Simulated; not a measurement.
Molecular dynamics of Ge2H5F3 (part 1 of 3)

- system: Ge2H5F3
- method: RKS PBE/def2-SVP

It belongs to a series of runs on one base structure; here: dynamics from the highest image of the converged band. Figures and captions count atoms from 1; the log counts them from 0 in places.

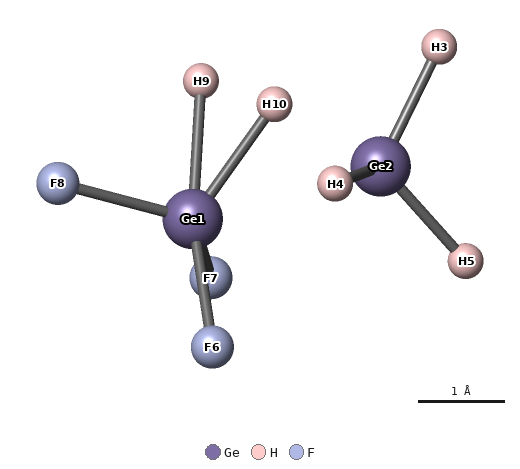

Fig. 1: The starting structure (ball-and-stick view, seen at a tilt; atoms are numbered from 1 in the order of the input). Sticks mark near contacts. Bond lengths as drawn: F–Ge 1.74 to 1.77 Å and Ge–H 1.54 to 1.77 Å.

## Input
```yaml
crystal:
  periodic: [false, false, false]
  atoms:
    - { symbol: Ge, position_ang: [-0.331284, -0.01752, 0.081064] }
    - { symbol: Ge, position_ang: [-0.09187, 0.074374, 2.788828] }
    - { symbol: H, position_ang: [-1.317596, -0.203425, 3.710564] }
    - { symbol: H, position_ang: [1.002621, -0.986125, 3.040537] }
    - { symbol: H, position_ang: [0.41322, 1.517369, 3.012246] }
    - { symbol: F, position_ang: [1.386099, 0.3789, 0.271668] }
    - { symbol: F, position_ang: [-0.796914, 1.421175, -0.78058] }
    - { symbol: F, position_ang: [-0.126678, -1.545932, -0.72555] }
    - { symbol: H, position_ang: [-2.046172, -0.399448, 0.288025] }
    - { symbol: H, position_ang: [-1.394927, -0.239368, 1.318997] }
basis:
  gaussian: { orbitals: def2-SVP }
hamiltonian:
  xc: pbe
md:
  timestep: 0.5
  n_steps: 200
  ensemble: nve
  temperature: 100.0
  initial_velocities: maxwell_boltzmann
  seed: 9162
```

Hardware: 4 threads of Intel Xeon @ 2.50GHz (Skylake/Cascade Lake), 32 GiB of memory available, shared host.

Launched with:
```bash
dft run input.yaml --threads 4 --pin off --max-ram 5120MiB --backend cpu --events-out ev --progress --plain --runs-dir out
```

## Output
```
Engine: dft, x86_64-unknown-linux-gnu
Functional definition: PBE
  parameter kappa = 0.804
  parameter beta = 0.06672455060314922
  exchange = pbe_x(kappa = kappa, mu = beta*pi^2/3)
  correlation = pbe_c(beta = beta)
1436 factors; their error is unknown
mean field evaluation 1: about -121216.8398 eV, gradient 6.1e1 eV
mean field evaluation 2: about -121191.4671 eV, gradient 1.4e2 eV
mean field evaluation 4: about -121222.2478 eV, gradient 6.6e0 eV
mean field evaluation 8: about -121222.3265 eV, gradient 1.6e-1 eV
mean field evaluation 16: about -121222.2317 eV, gradient 2.8e-4 eV
mean field -121222.23169349 eV, -4454.8348473558 hartree, gradient 2.4e-5 eV, S^2 0.000000; 0 other end points of the search recorded, 0 dependent functions left out
the calculation of the forces begins
reference -121222.23173167 eV, -4454.8348487591 hartree; 48, 48 occupied and 83, 83 virtual orbitals, 1436 factors
md step     0: t =     0.00 fs  T =   100.0 K  F+E_penalty+E_count = -121222.23169349 eV  E_kin = 0.103408 eV  conserved = -121222.12828549 eV  (29 SCF iters)
these checks for a lower state are left out or cut short: starts, cluster_reference, orbital_swaps, neighbouring_geometries, increment
1436 factors; their error is unknown
mean field -121222.23026511 eV, -4454.8347948639 hartree, gradient 2.4e-5 eV, S^2 0.000000; 0 other end points of the search recorded, 0 dependent functions left out
the calculation of the forces begins
reference -121222.23030329 eV, -4454.8347962671 hartree; 48, 48 occupied and 83, 83 virtual orbitals, 1436 factors
md step     1: t =     0.50 fs  T =    98.6 K  F+E_penalty+E_count = -121222.23026511 eV  E_kin = 0.101989 eV  conserved = -121222.12827633 eV  (31 SCF iters)
[... from here on the SCF iterations and repeated set-up lines of each step are left out, up to the last step ...]
md step     2: t =     1.00 fs  T =    94.9 K  F+E_penalty+E_count = -121222.22635702 eV  E_kin = 0.098109 eV  conserved = -121222.12824849 eV  (32 SCF iters)
md step     3: t =     1.50 fs  T =    89.2 K  F+E_penalty+E_count = -121222.22041469 eV  E_kin = 0.092209 eV  conserved = -121222.12820566 eV  (32 SCF iters)
md step     4: t =     2.00 fs  T =    82.2 K  F+E_penalty+E_count = -121222.21311889 eV  E_kin = 0.084966 eV  conserved = -121222.12815333 eV  (31 SCF iters)
md step     5: t =     2.50 fs  T =    74.7 K  F+E_penalty+E_count = -121222.20529688 eV  E_kin = 0.077198 eV  conserved = -121222.12809910 eV  (31 SCF iters)
md step     6: t =     3.00 fs  T =    67.5 K  F+E_penalty+E_count = -121222.19781085 eV  E_kin = 0.069761 eV  conserved = -121222.12804976 eV  (31 SCF iters)
md step     7: t =     3.50 fs  T =    61.3 K  F+E_penalty+E_count = -121222.19144536 eV  E_kin = 0.063434 eV  conserved = -121222.12801151 eV  (32 SCF iters)
md step     8: t =     4.00 fs  T =    56.9 K  F+E_penalty+E_count = -121222.18680690 eV  E_kin = 0.058818 eV  conserved = -121222.12798926 eV  (25 SCF iters)
md step     9: t =     4.50 fs  T =    54.4 K  F+E_penalty+E_count = -121222.18425078 eV  E_kin = 0.056266 eV  conserved = -121222.12798488 eV  (25 SCF iters)
md step    10: t =     5.00 fs  T =    54.0 K  F+E_penalty+E_count = -121222.18384930 eV  E_kin = 0.055852 eV  conserved = -121222.12799767 eV  (26 SCF iters)
md step    11: t =     5.50 fs  T =    55.5 K  F+E_penalty+E_count = -121222.18540294 eV  E_kin = 0.057379 eV  conserved = -121222.12802431 eV  (32 SCF iters)
md step    12: t =     6.00 fs  T =    58.4 K  F+E_penalty+E_count = -121222.18849223 eV  E_kin = 0.060433 eV  conserved = -121222.12805963 eV  (32 SCF iters)
md step    13: t =     6.50 fs  T =    62.3 K  F+E_penalty+E_count = -121222.19256031 eV  E_kin = 0.064463 eV  conserved = -121222.12809721 eV  (32 SCF iters)
md step    14: t =     7.00 fs  T =    66.6 K  F+E_penalty+E_count = -121222.19701353 eV  E_kin = 0.068883 eV  conserved = -121222.12813086 eV  (31 SCF iters)
md step    15: t =     7.50 fs  T =    70.8 K  F+E_penalty+E_count = -121222.20132382 eV  E_kin = 0.073170 eV  conserved = -121222.12815426 eV  (31 SCF iters)
md step    16: t =     8.00 fs  T =    74.4 K  F+E_penalty+E_count = -121222.20512388 eV  E_kin = 0.076961 eV  conserved = -121222.12816304 eV  (31 SCF iters)
md step    17: t =     8.50 fs  T =    77.5 K  F+E_penalty+E_count = -121222.20828032 eV  E_kin = 0.080126 eV  conserved = -121222.12815442 eV  (32 SCF iters)
md step    18: t =     9.00 fs  T =    80.1 K  F+E_penalty+E_count = -121222.21094096 eV  E_kin = 0.082813 eV  conserved = -121222.12812762 eV  (31 SCF iters)
md step    19: t =     9.50 fs  T =    82.6 K  F+E_penalty+E_count = -121222.21354987 eV  E_kin = 0.085467 eV  conserved = -121222.12808319 eV  (30 SCF iters)
md step    20: t =    10.00 fs  T =    85.9 K  F+E_penalty+E_count = -121222.21683178 eV  E_kin = 0.088807 eV  conserved = -121222.12802468 eV  (32 SCF iters)
md step    21: t =    10.50 fs  T =    90.7 K  F+E_penalty+E_count = -121222.22174106 eV  E_kin = 0.093784 eV  conserved = -121222.12795730 eV  (31 SCF iters)
md step    22: t =    11.00 fs  T =    98.2 K  F+E_penalty+E_count = -121222.22938326 eV  E_kin = 0.101495 eV  conserved = -121222.12788828 eV  (30 SCF iters)
md step    23: t =    11.50 fs  T =   109.4 K  F+E_penalty+E_count = -121222.24091058 eV  E_kin = 0.113085 eV  conserved = -121222.12782514 eV  (30 SCF iters)
md step    24: t =    12.00 fs  T =   125.4 K  F+E_penalty+E_count = -121222.25740271 eV  E_kin = 0.129627 eV  conserved = -121222.12777614 eV  (30 SCF iters)
md step    25: t =    12.50 fs  T =   147.0 K  F+E_penalty+E_count = -121222.27973811 eV  E_kin = 0.151986 eV  conserved = -121222.12775162 eV  (30 SCF iters)
md step    26: t =    13.00 fs  T =   174.7 K  F+E_penalty+E_count = -121222.30845357 eV  E_kin = 0.180692 eV  conserved = -121222.12776187 eV  (30 SCF iters)
md step    27: t =    13.50 fs  T =   208.7 K  F+E_penalty+E_count = -121222.34359676 eV  E_kin = 0.215778 eV  conserved = -121222.12781874 eV  (30 SCF iters)
md step    28: t =    14.00 fs  T =   248.2 K  F+E_penalty+E_count = -121222.38456205 eV  E_kin = 0.256626 eV  conserved = -121222.12793637 eV  (30 SCF iters)
md step    29: t =    14.50 fs  T =   291.8 K  F+E_penalty+E_count = -121222.42990780 eV  E_kin = 0.301779 eV  conserved = -121222.12812836 eV  (29 SCF iters)
md step    30: t =    15.00 fs  T =   337.3 K  F+E_penalty+E_count = -121222.47718071 eV  E_kin = 0.348776 eV  conserved = -121222.12840426 eV  (30 SCF iters)
md step    31: t =    15.50 fs  T =   381.1 K  F+E_penalty+E_count = -121222.52280945 eV  E_kin = 0.394049 eV  conserved = -121222.12876056 eV  (30 SCF iters)
md step    32: t =    16.00 fs  T =   418.8 K  F+E_penalty+E_count = -121222.56220470 eV  E_kin = 0.433036 eV  conserved = -121222.12916881 eV  (29 SCF iters)
md step    33: t =    16.50 fs  T =   445.5 K  F+E_penalty+E_count = -121222.59024760 eV  E_kin = 0.460689 eV  conserved = -121222.12955825 eV  (26 SCF iters)
md step    34: t =    17.00 fs  T =   457.0 K  F+E_penalty+E_count = -121222.60235736 eV  E_kin = 0.472540 eV  conserved = -121222.12981763 eV  (27 SCF iters)
md step    35: t =    17.50 fs  T =   451.0 K  F+E_penalty+E_count = -121222.59613654 eV  E_kin = 0.466321 eV  conserved = -121222.12981575 eV  (28 SCF iters)
md step    36: t =    18.00 fs  T =   429.1 K  F+E_penalty+E_count = -121222.57322751 eV  E_kin = 0.443766 eV  conserved = -121222.12946190 eV  (26 SCF iters)
md step    37: t =    18.50 fs  T =   398.1 K  F+E_penalty+E_count = -121222.54047167 eV  E_kin = 0.411680 eV  conserved = -121222.12879130 eV  (27 SCF iters)
md step    38: t =    19.00 fs  T =   368.6 K  F+E_penalty+E_count = -121222.50916848 eV  E_kin = 0.381155 eV  conserved = -121222.12801329 eV  (28 SCF iters)
md step    39: t =    19.50 fs  T =   352.3 K  F+E_penalty+E_count = -121222.49179654 eV  E_kin = 0.364334 eV  conserved = -121222.12746207 eV  (28 SCF iters)
md step    40: t =    20.00 fs  T =   357.5 K  F+E_penalty+E_count = -121222.49709196 eV  E_kin = 0.369685 eV  conserved = -121222.12740684 eV  (29 SCF iters)
md step    41: t =    20.50 fs  T =   385.1 K  F+E_penalty+E_count = -121222.52611575 eV  E_kin = 0.398238 eV  conserved = -121222.12787815 eV  (28 SCF iters)
md step    42: t =    21.00 fs  T =   428.6 K  F+E_penalty+E_count = -121222.57185792 eV  E_kin = 0.443222 eV  conserved = -121222.12863584 eV  (28 SCF iters)
md step    43: t =    21.50 fs  T =   477.2 K  F+E_penalty+E_count = -121222.62275850 eV  E_kin = 0.493426 eV  conserved = -121222.12933226 eV  (27 SCF iters)
md step    44: t =    22.00 fs  T =   520.4 K  F+E_penalty+E_count = -121222.66788389 eV  E_kin = 0.538169 eV  conserved = -121222.12971462 eV  (28 SCF iters)
md step    45: t =    22.50 fs  T =   552.3 K  F+E_penalty+E_count = -121222.70083636 eV  E_kin = 0.571118 eV  conserved = -121222.12971796 eV  (29 SCF iters)
md step    46: t =    23.00 fs  T =   572.0 K  F+E_penalty+E_count = -121222.72091878 eV  E_kin = 0.591486 eV  conserved = -121222.12943320 eV  (29 SCF iters)
md step    47: t =    23.50 fs  T =   583.0 K  F+E_penalty+E_count = -121222.73193292 eV  E_kin = 0.602917 eV  conserved = -121222.12901593 eV  (29 SCF iters)
md step    48: t =    24.00 fs  T =   591.1 K  F+E_penalty+E_count = -121222.73989383 eV  E_kin = 0.611286 eV  conserved = -121222.12860766 eV  (28 SCF iters)
md step    49: t =    24.50 fs  T =   602.0 K  F+E_penalty+E_count = -121222.75081285 eV  E_kin = 0.622505 eV  conserved = -121222.12830834 eV  (27 SCF iters)
md step    50: t =    25.00 fs  T =   619.8 K  F+E_penalty+E_count = -121222.76910812 eV  E_kin = 0.640943 eV  conserved = -121222.12816530 eV  (28 SCF iters)
md step    51: t =    25.50 fs  T =   646.6 K  F+E_penalty+E_count = -121222.79680213 eV  E_kin = 0.668621 eV  conserved = -121222.12818153 eV  (28 SCF iters)
md step    52: t =    26.00 fs  T =   681.9 K  F+E_penalty+E_count = -121222.83343760 eV  E_kin = 0.705118 eV  conserved = -121222.12831950 eV  (28 SCF iters)
md step    53: t =    26.50 fs  T =   723.4 K  F+E_penalty+E_count = -121222.87660213 eV  E_kin = 0.748081 eV  conserved = -121222.12852154 eV  (28 SCF iters)
md step    54: t =    27.00 fs  T =   767.9 K  F+E_penalty+E_count = -121222.92282130 eV  E_kin = 0.794100 eV  conserved = -121222.12872152 eV  (28 SCF iters)
md step    55: t =    27.50 fs  T =   812.0 K  F+E_penalty+E_count = -121222.96854698 eV  E_kin = 0.839675 eV  conserved = -121222.12887216 eV  (28 SCF iters)
md step    56: t =    28.00 fs  T =   852.9 K  F+E_penalty+E_count = -121223.01091297 eV  E_kin = 0.881962 eV  conserved = -121222.12895084 eV  (27 SCF iters)
md step    57: t =    28.50 fs  T =   888.9 K  F+E_penalty+E_count = -121223.04810662 eV  E_kin = 0.919146 eV  conserved = -121222.12896068 eV  (27 SCF iters)
md step    58: t =    29.00 fs  T =   919.1 K  F+E_penalty+E_count = -121223.07935788 eV  E_kin = 0.950436 eV  conserved = -121222.12892178 eV  (27 SCF iters)
md step    59: t =    29.50 fs  T =   943.7 K  F+E_penalty+E_count = -121223.10469613 eV  E_kin = 0.975840 eV  conserved = -121222.12885638 eV  (27 SCF iters)
md step    60: t =    30.00 fs  T =   963.1 K  F+E_penalty+E_count = -121223.12467018 eV  E_kin = 0.995894 eV  conserved = -121222.12877599 eV  (26 SCF iters)
md step    61: t =    30.50 fs  T =   978.2 K  F+E_penalty+E_count = -121223.14017612 eV  E_kin = 1.011495 eV  conserved = -121222.12868143 eV  (28 SCF iters)
md step    62: t =    31.00 fs  T =   990.1 K  F+E_penalty+E_count = -121223.15243037 eV  E_kin = 1.023863 eV  conserved = -121222.12856772 eV  (26 SCF iters)
md step    63: t =    31.50 fs  T =  1000.5 K  F+E_penalty+E_count = -121223.16303551 eV  E_kin = 1.034607 eV  conserved = -121222.12842892 eV  (26 SCF iters)
md step    64: t =    32.00 fs  T =  1011.3 K  F+E_penalty+E_count = -121223.17402948 eV  E_kin = 1.045759 eV  conserved = -121222.12827064 eV  (27 SCF iters)
md step    65: t =    32.50 fs  T =  1024.7 K  F+E_penalty+E_count = -121223.18778110 eV  E_kin = 1.059669 eV  conserved = -121222.12811193 eV  (26 SCF iters)
md step    66: t =    33.00 fs  T =  1043.1 K  F+E_penalty+E_count = -121223.20667905 eV  E_kin = 1.078694 eV  conserved = -121222.12798531 eV  (26 SCF iters)
md step    67: t =    33.50 fs  T =  1068.3 K  F+E_penalty+E_count = -121223.23263182 eV  E_kin = 1.104705 eV  conserved = -121222.12792726 eV  (26 SCF iters)
md step    68: t =    34.00 fs  T =  1101.0 K  F+E_penalty+E_count = -121223.26650704 eV  E_kin = 1.138538 eV  conserved = -121222.12796902 eV  (26 SCF iters)
md step    69: t =    34.50 fs  T =  1140.7 K  F+E_penalty+E_count = -121223.30767492 eV  E_kin = 1.179552 eV  conserved = -121222.12812328 eV  (26 SCF iters)
md step    70: t =    35.00 fs  T =  1185.1 K  F+E_penalty+E_count = -121223.35382127 eV  E_kin = 1.225440 eV  conserved = -121222.12838136 eV  (26 SCF iters)
md step    71: t =    35.50 fs  T =  1230.5 K  F+E_penalty+E_count = -121223.40109909 eV  E_kin = 1.272386 eV  conserved = -121222.12871318 eV  (26 SCF iters)
md step    72: t =    36.00 fs  T =  1272.2 K  F+E_penalty+E_count = -121223.44461732 eV  E_kin = 1.315547 eV  conserved = -121222.12907018 eV  (26 SCF iters)
md step    73: t =    36.50 fs  T =  1305.3 K  F+E_penalty+E_count = -121223.47922215 eV  E_kin = 1.349833 eV  conserved = -121222.12938880 eV  (26 SCF iters)
md step    74: t =    37.00 fs  T =  1325.7 K  F+E_penalty+E_count = -121223.50050966 eV  E_kin = 1.370917 eV  conserved = -121222.12959236 eV  (27 SCF iters)
md step    75: t =    37.50 fs  T =  1331.0 K  F+E_penalty+E_count = -121223.50599778 eV  E_kin = 1.376395 eV  conserved = -121222.12960324 eV  (28 SCF iters)
md step    76: t =    38.00 fs  T =  1321.9 K  F+E_penalty+E_count = -121223.49627823 eV  E_kin = 1.366913 eV  conserved = -121222.12936497 eV  (27 SCF iters)
md step    77: t =    38.50 fs  T =  1302.5 K  F+E_penalty+E_count = -121223.47577941 eV  E_kin = 1.346899 eV  conserved = -121222.12888062 eV  (27 SCF iters)
md step    78: t =    39.00 fs  T =  1280.7 K  F+E_penalty+E_count = -121223.45258187 eV  E_kin = 1.324333 eV  conserved = -121222.12824868 eV  (27 SCF iters)
md step    79: t =    39.50 fs  T =  1266.0 K  F+E_penalty+E_count = -121223.43681956 eV  E_kin = 1.309163 eV  conserved = -121222.12765676 eV  (26 SCF iters)
md step    80: t =    40.00 fs  T =  1267.3 K  F+E_penalty+E_count = -121223.43778913 eV  E_kin = 1.310473 eV  conserved = -121222.12731657 eV  (27 SCF iters)
md step    81: t =    40.50 fs  T =  1289.5 K  F+E_penalty+E_count = -121223.46076500 eV  E_kin = 1.333405 eV  conserved = -121222.12735986 eV  (27 SCF iters)
md step    82: t =    41.00 fs  T =  1331.9 K  F+E_penalty+E_count = -121223.50505840 eV  E_kin = 1.377297 eV  conserved = -121222.12776116 eV  (28 SCF iters)
md step    83: t =    41.50 fs  T =  1388.7 K  F+E_penalty+E_count = -121223.56439693 eV  E_kin = 1.436043 eV  conserved = -121222.12835399 eV  (28 SCF iters)
md step    84: t =    42.00 fs  T =  1451.0 K  F+E_penalty+E_count = -121223.62938203 eV  E_kin = 1.500454 eV  conserved = -121222.12892792 eV  (28 SCF iters)
md step    85: t =    42.50 fs  T =  1509.9 K  F+E_penalty+E_count = -121223.69065341 eV  E_kin = 1.561324 eV  conserved = -121222.12932977 eV  (27 SCF iters)
md step    86: t =    43.00 fs  T =  1558.7 K  F+E_penalty+E_count = -121223.74128992 eV  E_kin = 1.611785 eV  conserved = -121222.12950517 eV  (27 SCF iters)
md step    87: t =    43.50 fs  T =  1594.0 K  F+E_penalty+E_count = -121223.77775976 eV  E_kin = 1.648274 eV  conserved = -121222.12948533 eV  (27 SCF iters)
md step    88: t =    44.00 fs  T =  1615.2 K  F+E_penalty+E_count = -121223.79958311 eV  E_kin = 1.670241 eV  conserved = -121222.12934256 eV  (28 SCF iters)
```

The PBE/def2-SVP dynamics run behind this (10 atoms in its input) took 6.9 min of wall time on 4 threads of Intel Xeon Platinum 8259CL (Skylake/Cascade Lake). The machine was shared with other jobs. The program was a development build.
